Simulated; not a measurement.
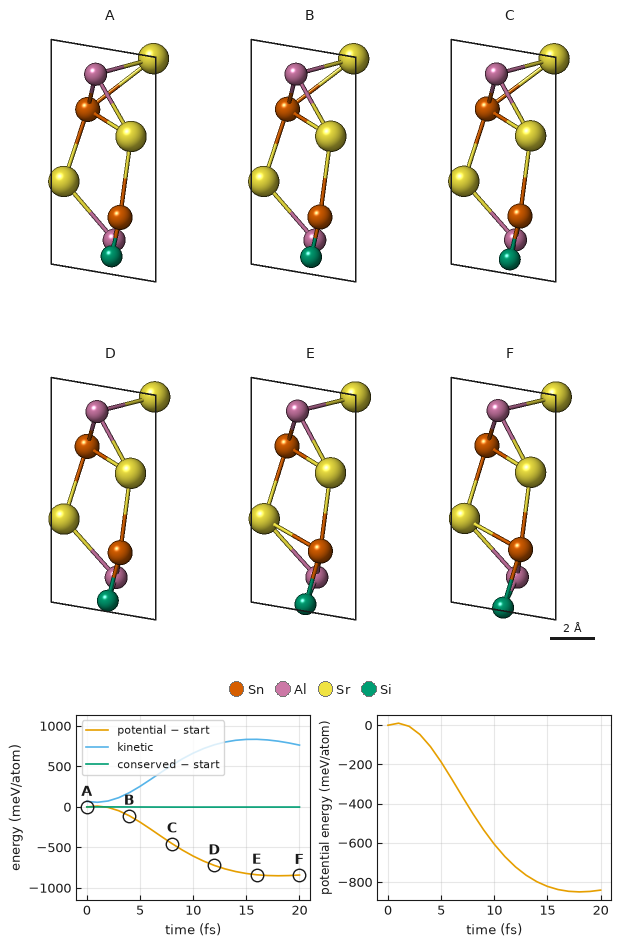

First-principles dynamics of a defect cell of composition Sr3Al2SiSn2 (8 atoms in the cell), 20 fs long. Frames (A at 0 fs, B at 4 fs, C at 8 fs, D at 12 fs, E at 16 fs, F at 20 fs) and the history of the run. Style: ball-and-stick. Shown: the simulation cell, along the b axis. Bonds to atoms that aren't drawn are left out.

Method: DFT, PAW plane waves, PBE. Settings: plane-wave cutoff 420 eV; k-point mesh 3 × 3 × 2; Gaussian smearing 0.1 eV; Nosé-Hoover thermostat (NVT); set temperature 600 K; time step 1 fs.

**What do the frames and curves show?**

The mean temperature in the second half is 6944 K (standard deviation 450 K). That is above the set 600 K, because the structure releases potential energy faster than the thermostat removes it. The potential energy is still drifting at the end, so the run hasn't reached equilibrium. The potential energy in the second half lies on average 782 meV per atom below the first frame. The first frame is far from relaxed (forces up to 21.7 eV/Å), so much of the motion is the structure settling. In the second half of the run the atoms are, in the root-mean-square, this far from where they began (common drift taken out): Si 0.52 Å, Sn 0.15 Å, Al 0.15 Å, Sr 0.07 Å. The run lasts only 20 fs, too short to tell vibration from diffusion.

Limits of the set-up: the k-point mesh is coarse for a cell with partly filled bands; the periodic images lie only 4.5 Å apart, so the values are limited by the cell's size.

The run took 65 s on 2 threads of Arm Neoverse V2, with other jobs on the host, peak memory 0.51 GiB.
